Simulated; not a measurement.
# Work function of Y(0001) under Li

PBE-D3(BJ) in the unnamed code; the work function is that of the covered face.

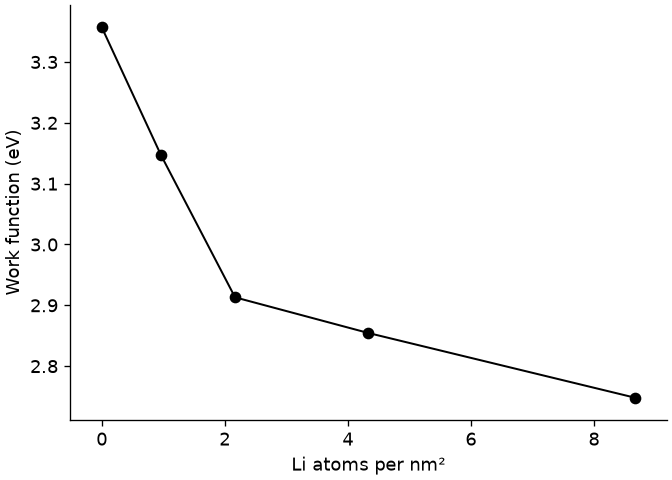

The clean face has 3.36 eV. With Li the work function falls to 2.75 eV at 8.7 per nm², the densest layer that was run. The change per atom is largest for the thinnest layers; as the atoms come closer their dipoles weaken each other. Li was placed in hcp hollows in every run. Whether layers this dense form on the real surface, or with other sites, isn't tested.

Values given without a source come from calculations.

Measured cost of this study's runs, whether or not they are used above (unnamed code, PBE-D3(BJ), cutoff 420 eV), all on 4 threads of Arm Neoverse V2, shared host:

| run | formula | atoms | k-mesh | wall time |
| --- | --- | --- | --- | --- |
| relaxation of atoms | Y | 4 | 10×10×1 | 6 s |
| relaxation of atoms | LiY36 | 37 | 4×4×1 | 7.9 min |
| relaxation of atoms and DOS | LiY16 | 17 | 5×5×1 | 2.1 min |
| relaxation of atoms and DOS | LiY8 | 18 | 5×5×1 | 4.5 min |
| relaxation of atoms | LiY4 | 5 | 10×10×1 | 18 s |
